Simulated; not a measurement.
**Stack of 1T-SnCl2 under 2H-WSe2, shifted by a third of the diagonal in a perpendicular field**

What dipole does a perpendicular field induce in the stack of 1T-SnCl2 under 2H-WSe2, shifted by a third of the diagonal, and does the gap follow? A positive field points along +c.

Calculated with an electronic-structure code; plane-wave DFT, PBE-D3(BJ), built-in PAW, in the first sound run; inputs show where later runs differ.

**1. The structure**

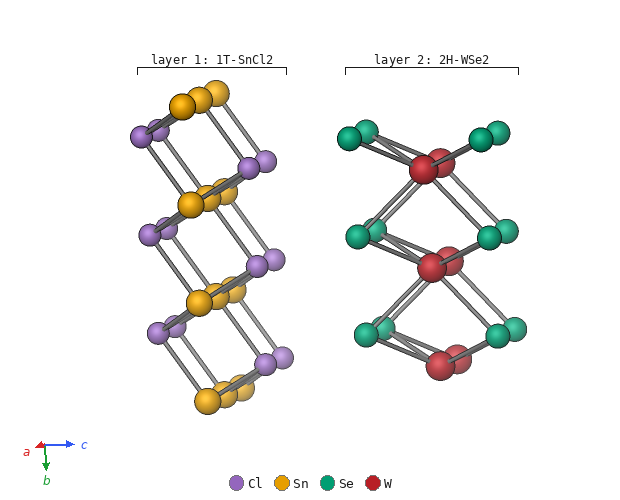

Start, viewed from the side, with the c axis across the page; chlorine purple, tin orange, selenium teal, tungsten red. 2×3×1 cells are drawn. Some periodic images of atoms are drawn too.

The cell holds 6 atoms: 2 Cl, 1 Sn, 2 Se and 1 W. Its edges and angles: a = 3.302 Å, b = 3.302 Å, c = 50.352 Å, α = 90.0°, β = 90.0°, γ = 120.0°. Regions: layer 1: 1T-SnCl2, 3 atoms (2 Cl and 1 Sn); layer 2: 2H-WSe2, 3 atoms (2 Se and 1 W). Vacuum lies along c.

Coordinates:

```cif
data_structure
_symmetry_space_group_name_H-M 'P 1'
_symmetry_Int_Tables_number 1
_cell_length_a 3.3021
_cell_length_b 3.3021
_cell_length_c 50.3523
_cell_angle_alpha 90.000
_cell_angle_beta 90.000
_cell_angle_gamma 120.000
_cell_volume 475.47
loop_
_atom_site_label
_atom_site_type_symbol
_atom_site_fract_x
_atom_site_fract_y
_atom_site_fract_z
_atom_site_occupancy
Cl1 Cl 0.66667 0.33333 0.40415 1
Sn2 Sn 0.00000 0.00000 0.43208 1
Cl3 Cl 0.33333 0.66667 0.46000 1
Se4 Se 0.66667 0.33333 0.52156 1
W5 W 0.33333 0.66667 0.55871 1
Se6 Se 0.66667 0.33333 0.59585 1
```

**2. Relaxation**

The starting cell is a guess, so the in-plane lattice and the atoms are relaxed first, with the slab cut off from its images along the normal.

input.yaml reads:

```yaml
crystal:
  lattice:
    - [3.3020765, 0.0, 0.0]
    - [-1.65103825, 2.8596821342, 0.0]
    - [0.0, 0.0, 50.3522796132]
  atoms:
    - { symbol: Cl, position: [0.6666666667, 0.3333333333, 0.4041525062] }
    - { symbol: Sn, position: [0.0, 0.0, 0.4320750918] }
    - { symbol: Cl, position: [0.3333333333, 0.6666666667, 0.4599976775] }
    - { symbol: Se, position: [0.6666666667, 0.3333333333, 0.521563907] }
    - { symbol: W, position: [0.3333333333, 0.6666666667, 0.5587057004] }
    - { symbol: Se, position: [0.6666666667, 0.3333333333, 0.5958474938] }
  periodic: [true, true, false]
kpoints:
  mp_grid: { grid: [12, 12, 1] }
hamiltonian:
  xc: pbe
  dispersion: d3bj
scf:
  occupations: { method: fermi_dirac, width: 0.05 }
  convergence: { dr2_threshold: 1.0e-09 }
relax:
  f_tol: 0.004
  max_steps: 90
  cell: {}
output:
  write_potential: true
  write_density: true
  volumetric_format: npy
```

The run is started by

```
> dft run input.yaml --threads 4 --pin off --max-ram 6144MiB --backend cpu --events-out ev --progress --plain --runs-dir out
```

Numbers of over 12 decimals in the logs are rounded to 6 here.

The log of the run:

```text
Warning: relax.cell: scf.convergence.dr2_threshold = 1e-9 eV is looser than the 1.55355052095e-10 eV advised for a relaxation that steers and ends on the stress (1e-10 eV for each atom of the cell: 6, times the square of relax.cell.stress_2d_tol = 0.05 N/m over 19.7 Å (the atoms' height at the walk's start and 5 Å past either face), 2.544e-2 GPa, over a crystal's default 0.05). What an SCF threshold leaves in a stress goes as its square root, and in the free energy as the threshold itself, and one threshold admits the most on a small cell: [figures from the program's tests cut] Set scf.convergence.dr2_threshold to 1.55355052095e-10 eV or tighter. [rest of the remark cut]
Engine: dft, aarch64-unknown-linux-gnu
Pseudopotentials: kind: paw
Pseudopotential: Cl, paw, valence charge 7, recommended cutoff 420 eV (normal), Cl.paw
Pseudopotential: Sn, paw, valence charge 14, recommended cutoff 420 eV (normal), Sn.paw
Pseudopotential: Se, paw, valence charge 16, recommended cutoff 420 eV (normal), Se.paw
Pseudopotential: W, paw, valence charge 14, recommended cutoff 420 eV (normal), W.paw
Functional definition: PBE
  parameter kappa = 0.804
  parameter beta = 0.066725
  exchange = pbe_x(kappa = kappa, mu = beta*pi^2/3)
  correlation = pbe_c(beta = beta)
Crystal: 6 atoms, lattice volume = 475.471 Å³
Basis set: ecut = 420 eV, 9469 PW (Γ), exchange–correlation on 48×48×720 points (8 copies of the dense FFT grid, shifted against one another)
Bands: 45, of which v1, the nominal top of the filled ones, is band 37 counted from 1 (36 counted from 0)
Symmetry: 6 space group operations
Space group: P3m1 (ITA 156), of the structure as read, at distance tolerance 7.8e-5 Å
k-points: 19 of 144 (time reversal used)
Non-local potential: Cl, projectors of the file, l = 0: 2, l = 1: 2, l = 2: 2
Non-local potential: Sn, projectors of the file, l = 0: 2, l = 1: 2, l = 2: 2, l = 3: 2
Non-local potential: Se, projectors of the file, l = 0: 2, l = 1: 2, l = 2: 3, l = 3: 1
Non-local potential: W, projectors of the file, l = 0: 3, l = 1: 2, l = 2: 2, l = 3: 1
PAW form: soft (Blöchl's): semilocal exchange-correlation on the pseudo side does not see the compensation charge
PAW one-centre angular grid: Cl, 110 points (default); XC on 64 Gauss nodes
PAW one-centre angular grid: Sn, 590 points (default); XC on 64 Gauss nodes
PAW one-centre angular grid: Se, 590 points (default); XC on 64 Gauss nodes
PAW one-centre angular grid: W, 590 points (default); XC on 64 Gauss nodes
Initial density: superposition of atomic densities (neutral atoms: chi_scale 0, normalization atom), corrected by the library's trained network
Initial wavefunctions: pseudopotential atomic-orbital guess
Functional: x = pbe(κ = 0.804, μ = 0.219515), c = pbe(β = 0.066725)
SCF iter   1: F=—  HF=-29506.481770 eV  |F-HF|=—  |Δ(HF+E_count)|=         —  Δρ=5.12e-3  dr2=5.62e0  ethr=1.77e-3  ⟨swp⟩=18.1  Hψ=5912  notcnv=0  defer=6
preconditioner: auto → LDOS  [metal: Δε(μ)=0.046 eV  Ē_g=9.835 eV  σ=0.050 eV  W_gap=0.22  n_scr=32 (ndim 8)  ℏωp=10.1 eV  f_vac=0.737  D(μ)=3.84/eV (n_scr^D=18)  β→1.0]
SCF iter   2: F=—  HF=-29506.416126 eV  |F-HF|=—  |Δ(HF+E_count)|=   6.56e-2  Δρ=2.58e-3  dr2=1.94e-1  ethr=1.77e-3  ⟨swp⟩=3.4  Hψ=1443  notcnv=0  defer=24
SCF iter   3: F=—  HF=-29506.416679 eV  |F-HF|=—  |Δ(HF+E_count)|=   5.53e-4  Δρ=2.42e-3  dr2=7.45e-2  ethr=2.62e-4  ⟨swp⟩=4.3  Hψ=1832  notcnv=0  defer=27
SCF iter   4: F=—  HF=-29506.399814 eV  |F-HF|=—  |Δ(HF+E_count)|=   1.69e-2  Δρ=3.95e-4  dr2=1.82e-2  ethr=1.01e-4  ⟨swp⟩=3.3  Hψ=1629  notcnv=0  defer=28
SCF iter   5: F=—  HF=-29506.399258 eV  |F-HF|=—  |Δ(HF+E_count)|=   5.56e-4  Δρ=2.50e-4  dr2=3.03e-3  ethr=2.45e-5  ⟨swp⟩=1.9  Hψ=1054  notcnv=0  defer=27
SCF iter   6: F=—  HF=-29506.399168 eV  |F-HF|=—  |Δ(HF+E_count)|=   9.01e-5  Δρ=1.33e-4  dr2=7.77e-4  ethr=4.09e-6  ⟨swp⟩=2.7  Hψ=1178  notcnv=0  defer=27
SCF iter   7: F=—  HF=-29506.399144 eV  |F-HF|=—  |Δ(HF+E_count)|=   2.41e-5  Δρ=9.44e-5  dr2=2.61e-4  ethr=1.05e-6  ⟨swp⟩=2.5  Hψ=1023  notcnv=0  defer=27
SCF iter   8: F=—  HF=-29506.399136 eV  |F-HF|=—  |Δ(HF+E_count)|=   7.71e-6  Δρ=4.86e-5  dr2=8.40e-5  ethr=3.52e-7  ⟨swp⟩=2.2  Hψ=1092  notcnv=0  defer=27
SCF iter   9: F=—  HF=-29506.399132 eV  |F-HF|=—  |Δ(HF+E_count)|=   3.74e-6  Δρ=2.69e-5  dr2=1.65e-5  ethr=1.13e-7  ⟨swp⟩=2.9  Hψ=1091  notcnv=0  defer=27
SCF iter  10: F=—  HF=-29506.399126 eV  |F-HF|=—  |Δ(HF+E_count)|=   6.75e-6  Δρ=9.76e-6  dr2=4.75e-7  ethr=2.23e-8  ⟨swp⟩=2.9  Hψ=1136  notcnv=0  defer=27
SCF iter  11: F=—  HF=-29506.399023 eV  |F-HF|=—  |Δ(HF+E_count)|=   1.03e-4  Δρ=6.77e-6  dr2=3.37e-7  ethr=6.42e-10  ⟨swp⟩=3.4  Hψ=1902  notcnv=0  defer=28
SCF iter  12: F=—  HF=-29506.399023 eV  |F-HF|=—  |Δ(HF+E_count)|=   5.36e-8  Δρ=2.45e-6  dr2=7.14e-8  ethr=4.56e-10  ⟨swp⟩=2.7  Hψ=1439  notcnv=0  defer=28
SCF iter  13: F=—  HF=-29506.399023 eV  |F-HF|=—  |Δ(HF+E_count)|=   2.18e-8  Δρ=8.15e-7  dr2=1.25e-8  ethr=9.65e-11  ⟨swp⟩=3.2  Hψ=1685  notcnv=0  defer=28
SCF iter  14: F=-29506.399023 eV  HF=-29506.399023 eV  |F-HF|=5.60e-9  |Δ(HF+E_count)|=  4.29e-10  Δρ=3.29e-7  dr2=8.05e-10  ethr=1.35e-12  ⟨swp⟩=11.4  Hψ=7513  notcnv=0
SCF 1 converged in 14 iterations: F = -29506.399023 eV  dr2 = 8.05e-10
  greatest PAW one-centre occupation: 1.000 electrons in one spin orbital (limit 2), on the Se atom at site 3 (counted from 0), in its partial waves of l = 2
relax step   1: F+E_penalty+E_count = -29506.39902260 eV  Δ(F+E_penalty+E_count) = +0.000e0 eV  max|allowed force component| = 7.152e0 eV/Å  Δτ_max = 0.0000 Å  P = +33.932 N/m  Ω = 475.471 Å³  fix = [c, alpha, beta]  reactions: c +0.000 N/m  (14 SCF iters, accepted)
Crystal: 6 atoms, lattice volume = 485.119 Å³
Basis set: ecut = 420 eV, 9613 PW (Γ), exchange–correlation on 48×48×720 points (8 copies of the dense FFT grid, shifted against one another)
Initial density: handed on by an earlier stage of this run
Initial wavefunctions: those handed on with the density
iter 1 solved again at ethr=2.62e-4 eV; its pass at ethr=3.10e-3 eV (dr2=1.94e-1 eV) is discarded
SCF iter   1: F=—  HF=-29509.345055 eV  |F-HF|=—  |Δ(HF+E_count)|=         —  Δρ=4.33e-3  dr2=1.97e-1  ethr=2.62e-4  ⟨swp⟩=2.9  Hψ=6152  notcnv=0  defer=2
preconditioner: auto → Resta (q_TF=auto, 1.994 Å⁻¹)  ε∞=1.8  [insulator: Δε(μ)=1.329 eV  Ē_g=13.153 eV  σ=0.050 eV  W_gap=1.00  n_scr=30 (ndim 8)  ℏωp=11.4 eV  f_vac=0.736  D(μ)=0.00/eV (n_scr^D=0)  ε∞_Penn≈1.8  vacuum switching on, ρ_ref=1.3e-2 e/Å³]
[...]
relax step   4: F+E_penalty+E_count = -29511.32010088 eV  Δ(F+E_penalty+E_count) = -4.757e-1 eV  max|allowed force component| = 5.501e-1 eV/Å  Δτ_max = 0.1938 Å  P = +4.362 N/m  Ω = 506.505 Å³  energy of the carried Pulay correction = -2.498e-3 eV  fix = [c, alpha, beta]  reactions: c +0.000 N/m  (12 SCF iters, accepted)
[...]
relax step   5: F+E_penalty+E_count = -29511.38207755 eV  Δ(F+E_penalty+E_count) = -6.198e-2 eV  max|allowed force component| = 1.060e-1 eV/Å  Δτ_max = 0.2000 Å  P = +0.108 N/m  Ω = 519.942 Å³  energy of the carried Pulay correction = -3.531e-3 eV  fix = [c, alpha, beta]  reactions: c +0.000 N/m  (12 SCF iters, accepted)
[...]
relax step   6: F+E_penalty+E_count = -29511.38568552 eV  Δ(F+E_penalty+E_count) = -3.608e-3 eV  max|allowed force component| = 6.198e-2 eV/Å  Δτ_max = 0.1241 Å  P = -0.095 N/m  Ω = 521.824 Å³  energy of the carried Pulay correction = -3.674e-3 eV  fix = [c, alpha, beta]  reactions: c -0.000 N/m  (11 SCF iters, accepted)
[...]
relax step   7: F+E_penalty+E_count = -29511.38711857 eV  Δ(F+E_penalty+E_count) = -1.433e-3 eV  max|allowed force component| = 1.691e-2 eV/Å  Δτ_max = 0.0484 Å  P = +0.010 N/m  Ω = 522.083 Å³  energy of the carried Pulay correction = -3.694e-3 eV  fix = [c, alpha, beta]  reactions: c +0.000 N/m  (10 SCF iters, accepted)
[...]
relax step   8: F+E_penalty+E_count = -29511.38718149 eV  Δ(F+E_penalty+E_count) = -6.292e-5 eV  max|allowed force component| = 1.925e-3 eV/Å  Δτ_max = 0.0092 Å  P = +0.007 N/m  Ω = 522.150 Å³  energy of the carried Pulay correction = -3.699e-3 eV  fix = [c, alpha, beta]  reactions: c +0.000 N/m  (9 SCF iters, accepted)
Initial wavefunctions: pseudopotential atomic-orbital guess (no wavefunctions were taken with the density)
iter 1 solved again at ethr=3.03e-7 eV; its pass at ethr=3.10e-3 eV (dr2=2.24e-4 eV) is discarded
SCF iter   1: F=—  HF=-29511.373325 eV  |F-HF|=—  |Δ(HF+E_count)|=         —  Δρ=3.95e-4  dr2=2.38e-5  ethr=3.03e-7  ⟨swp⟩=5.8  Hψ=8940  notcnv=0
preconditioner: auto → LDOS  [metal: Δε(μ)=0.089 eV  Ē_g=9.043 eV  σ=0.050 eV  W_gap=0.39  n_scr=30 (ndim 8)  ℏωp=9.8 eV  f_vac=0.727  D(μ)=0.46/eV (n_scr^D=6)  β→1.0]
SCF iter   2: F=—  HF=-29511.389232 eV  |F-HF|=—  |Δ(HF+E_count)|=   1.59e-2  Δρ=2.58e-5  dr2=2.25e-5  ethr=3.21e-8  ⟨swp⟩=4.6  Hψ=2461  notcnv=0  defer=2
SCF iter   3: F=—  HF=-29511.389155 eV  |F-HF|=—  |Δ(HF+E_count)|=   7.72e-5  Δρ=3.31e-5  dr2=2.60e-5  ethr=3.04e-8  ⟨swp⟩=2.4  Hψ=1166  notcnv=0  defer=2
SCF iter   4: F=—  HF=-29511.389222 eV  |F-HF|=—  |Δ(HF+E_count)|=   6.74e-5  Δρ=9.13e-6  dr2=1.18e-6  ethr=3.04e-8  ⟨swp⟩=2.7  Hψ=1021  notcnv=0  defer=2
SCF iter   5: F=—  HF=-29511.389274 eV  |F-HF|=—  |Δ(HF+E_count)|=   5.17e-5  Δρ=4.39e-6  dr2=8.90e-7  ethr=1.59e-9  ⟨swp⟩=3.1  Hψ=1453  notcnv=0  defer=2
SCF iter   6: F=—  HF=-29511.389275 eV  |F-HF|=—  |Δ(HF+E_count)|=   5.42e-7  Δρ=1.78e-6  dr2=5.03e-8  ethr=1.20e-9  ⟨swp⟩=2.4  Hψ=973  notcnv=0  defer=2
SCF iter   7: F=—  HF=-29511.389275 eV  |F-HF|=—  |Δ(HF+E_count)|=   3.62e-7  Δρ=5.72e-7  dr2=3.51e-9  ethr=6.80e-11  ⟨swp⟩=3.4  Hψ=1556  notcnv=0  defer=2
SCF iter   8: F=-29511.389275 eV  HF=-29511.389275 eV  |F-HF|=1.40e-9  |Δ(HF+E_count)|=   2.93e-9  Δρ=2.30e-7  dr2=4.70e-10  ethr=1.35e-12  ⟨swp⟩=18.5  Hψ=7305  notcnv=0
SCF 9 converged in 8 iterations: F = -29511.389275 eV  dr2 = 4.70e-10
relax step   9: F+E_penalty+E_count = -29511.38927497 eV  Δ(F+E_penalty+E_count) = -2.093e-3 eV  max|allowed force component| = 1.550e-3 eV/Å  Δτ_max = 0.0000 Å  P = -0.021 N/m  Ω = 522.150 Å³  fix = [c, alpha, beta]  reactions: c -0.000 N/m  stress off target by 2.13e-2 N/m on what of the cell is left free  SCF on the basis re-selected at this cell (its energy is not comparable with the rows above)  (8 SCF iters)
basis re-selected at this cell: Δ(F+E_penalty+E_count) = -2.093e-3 eV, ΔP = -0.028 N/m vs the last step (what re-selecting the basis moved, of the pressure what is left beyond the Pulay correction that the steps carried, after the strain that the cell walked since its last selection, with what the two solves' SCF thresholds leave and, on support functions, any second-order correction that the steps lacked; it is no m [...]
WARN: The output density's exchange-correlation potential varies sharply where the density is thin. Do not read a vacuum level from v_tot or v_xc, or from such a field of the output density. On a cell that repeats whose density bears no net charge and no dipole along the vacuum's axis use v_es (v_loc + v_h of the components); under efield.dipole_correction with no amplitude use v_es + v_field, which holds any externa [...]
SCF converged after 8 iterations
Free energy (F): -29511.389275 eV
Harris-Foulkes:  -29511.389275 eV  (|F-HF|=1.40e-9)
Internal energy: -29511.384907 eV  (E = F + TS)
E sigma→0 (E₀):  -29511.387091 eV
Entropy (-TS):   -0.004368 eV (-0.728 meV/atom)
Fermi energy:    -5.194202 eV
--- Per-component energies (eV) ---
  E_band       = -2162.396324
  E_kinetic    = 1193.698821
  E_local      = -417028.566575  (includes V_loc(G=0)·N_el)
  E_nonlocal   = -1165.319402
  E_hartree    = 207821.214882
  E_xc         = -1073.122276
  E_vxc        = -775.900897  (∫ρ·V_xc dr)
  E_paw        = -17835.275615  (= ΣΔE_a)
  E_vpaw       = -28.738391  (= ΣTr[D̂ρ^β])
  E_aug_tail   = -0.001089  (compensation charges beyond the density's cutoff)
  E_ewald      = 198577.760915
  E_disp       = -1.774569  (pairwise vdW)
  E_smearing   = -0.004368  (= −TS)
  E_closure    = -0.000000  (closes the sum)
  Σ components = -29511.389275   (vs F -29511.389275, Δ=0.00e0)
--- Forces (eV/Å), atoms counted from 1 ---
  atom   1  Cl     0.00000000    -0.00000000    -0.00025653
  atom   2  Sn     0.00000000    -0.00000000     0.00033314
  atom   3  Cl     0.00000000     0.00000000     0.00049479
  atom   4  Se     0.00000000     0.00000000    -0.00090585
  atom   5  W      0.00000000    -0.00000000    -0.00121597
  atom   6  Se     0.00000000     0.00000000     0.00155000
  max |Σ_I F_I| component: 4.18e-7 eV/Å
--- 2D stress c σ (N/m, compression-positive) ---
       -0.021279      -0.000000       0.000000
       -0.000000      -0.021279       0.000000
        0.000000       0.000000      -0.000000
  P = ½ c Tr σ = -0.0213 N/m
--- Band table (eV; the first three rows and the last of 19) ---
  k-point 0: bands = [... 33 lower, -6.9547, -6.9547, -6.5165, -5.2089, -2.8149, -2.8149, -2.6538, -2.5457, ... 4 higher]
  k-point 1: bands = [... 33 lower, -7.1006, -6.9084, -6.3675, -5.3073, -3.0014, -2.8314, -2.6645, -2.6444, ... 4 higher]
  k-point 2: bands = [... 33 lower, -7.4464, -6.7593, -6.3605, -5.6365, -3.1802, -3.0746, -2.9433, -2.2457, ... 4 higher]
  k-point 18: bands = [... 33 lower, -8.3231, -7.3717, -7.1645, -5.4692, -4.4538, -4.4151, -4.3593, -2.3446, ... 4 higher]
  the weakly bound empty levels are not read free of the cell's end (no_gap_told)
--- Relaxed structure (8 steps of the walk, 8 accepted, 1 SCFs on fresh bases) ---
  F+E_penalty+E_count = -29511.38927497 eV   max|allowed force component| = 1.550e-3 eV/Å   (the final SCF, on the basis selected at the relaxed cell)
  cell:  # Å, volume = 522.1501 Å³
    - [3.460372, 0, 0]
    - [-1.730186, 2.996770, 0]
    - [0, 0, 50.3522796132]
  atoms:
    - { symbol: Cl, position: [0.666667, 0.333333, 0.390539] }
    - { symbol: Sn, position: [-2.612094776128795e-17, -1.8503717076818145e-17, 0.429507] }
    - { symbol: Cl, position: [0.333333, 0.666667, 0.468605] }
    - { symbol: Se, position: [0.666667, 0.333333, 0.529026] }
    - { symbol: W, position: [0.333333, 0.666667, 0.561213] }
    - { symbol: Se, position: [0.666667, 0.333333, 0.593452] }
```

Elapsed: 1.7 min, on 4 threads of Arm Neoverse V2, shared host; peak memory 1.1 GiB.

Relaxation path:

```tsv
step	energy less that of the first step (eV)	largest force component (eV/Å)	volume (Å³)
1	0.0000	7.1520	475.47
2	-2.9036	4.4628	485.12
3	-4.4454	2.0007	490.65
4	-4.9211	0.5501	506.50
5	-4.9831	0.1060	519.94
6	-4.9867	0.0620	521.82
7	-4.9881	0.0169	522.08
8	-4.9882	0.0019	522.15
9*	-4.9903	0.0015	522.15
```

Relaxation steps marked * repeat the geometry before them on a plane-wave basis chosen anew for their cell, so energy and pressure can jump there.

Forces are held to the 6 operations that the run works with; a distortion that breaks them can't arise in this run.

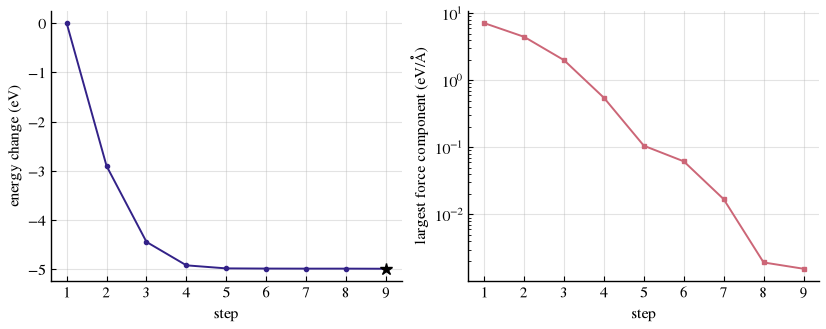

Energy and largest force along the relaxation. Stars mark steps on a basis chosen anew.

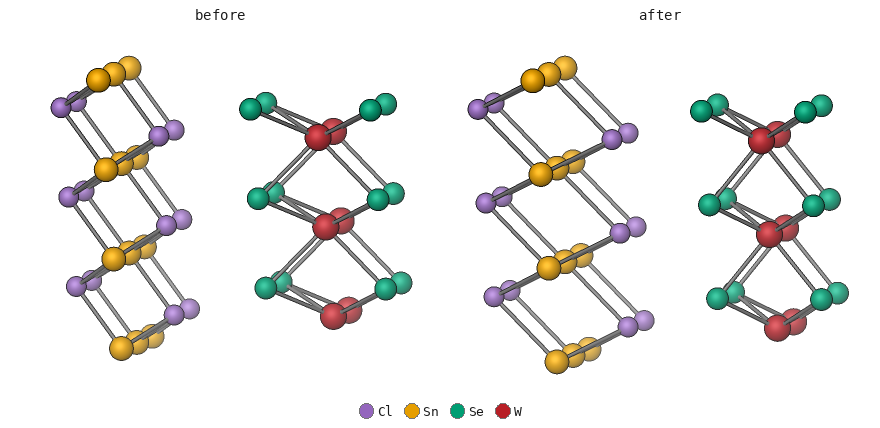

Before and after, at one scale.

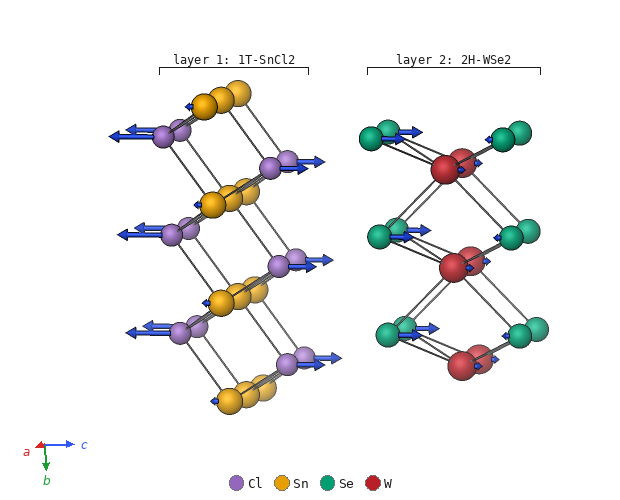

Displacements in the relaxation, exaggerated, measured against the changing cell; the longest in the cell stands for 0.69 Å. 2×3×1 cells are drawn. Some periodic images of atoms are drawn too.

```tsv
cell as run	before	after	change
a (Å)	3.302	3.460	+4.8 %
b (Å)	3.302	3.460	+4.8 %
```

The atoms that moved most (Å, along periodic axes as changes of fractional coordinates times the final cell, across vacuum about the mean position):

```tsv
atom	dx	dy	dz	length
Cl1	0.000	0.000	-0.685	0.685
Cl3	0.000	0.000	0.433	0.433
Se4	0.000	0.000	0.376	0.376
Sn2	0.000	0.000	-0.129	0.129
W5	0.000	0.000	0.126	0.126
Se6	0.000	0.000	-0.121	0.121
```

The relaxed structure:

```xyz
6
Lattice="3.4604 0.0000 0.0000 -1.7302 2.9968 0.0000 0.0000 0.0000 50.3523" Properties=species:S:1:pos:R:3
Cl    1.7302    0.9989   19.6645
Sn    0.0000    0.0000   21.6266
Cl    0.0000    1.9978   23.5954
Se    1.7302    0.9989   26.6377
W     0.0000    1.9978   28.2583
Se    1.7302    0.9989   29.8817
```

This step gave:

| Quantity | Value |
| --- | --- |
| energy at zero smearing | -29511.3871 eV |

The lattice constant a goes from 3.302 to 3.460 Å.

(Continued in part 2 of 4.)

[Logs are printed without paths, hosts, clocks, repeated set-up lines and the standing remarks that a program may print on its own settings, such as how far it seeks lower states.]

[Hosts, paths, dates, database ids (printed as entryN), source tags and the programs' standing remarks are cut or masked in the printed files.]

[Maps of the electrostatic potential energy from the program leave out the sawtooth potential of an applied field or a dipole correction, so their vacuum need not be flat; planar profiles and work functions include it.]
